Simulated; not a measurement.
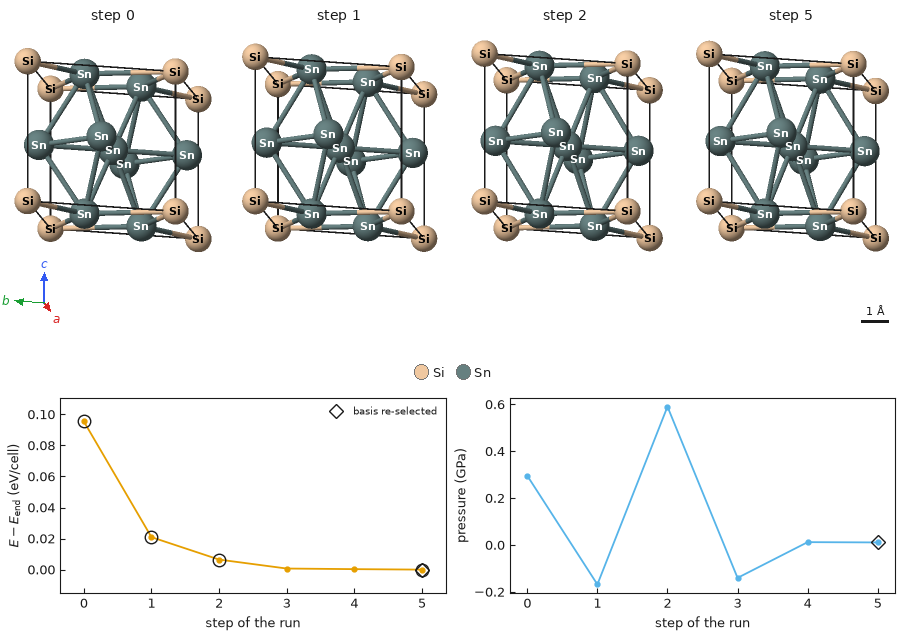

Frames of a relaxation of solid SiSn₅ (a generated structure, set up in P6/mmm), marked on the history of the run. A ball-and-stick model of the cell of the calculation, seen from a free direction.

These are results of DFT PBE, scalar-relativistic, plane waves, PAW, not measurements. Set-up: plane-wave cutoff 420 eV; k-point mesh 6 × 6 × 8; occupations gaussian; smearing width 0.1 eV; no spin polarisation; cell and atoms relaxed; force threshold 0.01 eV/Å; at most 80 steps.

### Describe the path.

Over 4 accepted moves (5 points after the start) the energy falls by 95.4 meV per cell of the calculation. All forces vanish by symmetry, so only the cell relaxes. The pressure goes from 0.30 to 0.01 GPa. At 1 point the geometry stayed and the basis and grid were re-selected for the new cell (energy shift of 0.3 meV per cell of the calculation at most each time). The atoms keep their places relative to the cell (all moves are under 0.005 Å). The drawn cell changes as follows: a = b 6.117 → 5.962 Å (−2.5 %), c 5.460 → 5.753 Å (+5.4 %); the volume changes by +0.1 %. Some distances before and after: Sn–Sn 3.251 → 3.352 Å, Si–Sn 3.531 → 3.442 Å, Sn–Sn 3.058 → 2.981 Å. Bond angles that change, for instance: Sn–Sn–Sn 114.2° → 118.2°. The space group stays P6/mmm (No. 191). Energy changes below include the shifts from bases selected anew. From step 0 to 1: volume +0.8 %, energy −74.5 meV per cell of the calculation. From step 1 to 2: volume −2.0 %, energy −14.5 meV per cell of the calculation. From step 2 to 5: volume +1.3 %, energy −6.5 meV per cell of the calculation.

```tsv
step	E − E(0), meV/atom	pressure, GPa	volume, Å³/atom	note
0	0.00	0.30	29.483	
1	-12.42	-0.17	29.705	
2	-14.83	0.59	29.121	
3	-15.79	-0.14	29.622	
4	-15.85	0.01	29.513	
5	-15.91	0.01	29.513	same geometry, new basis
```

Timing: the PBE cell relaxation behind this (6 atoms in its input) needed 82 s of wall time on one thread of Arm Neoverse V2, with a peak memory of 0.53 GiB. Launch command: `dft run input.yaml --threads 1 --pin off --max-ram 2560MiB --backend cpu --events-out ev --progress --plain --runs-dir out`. The host was shared, and the program was a development build.
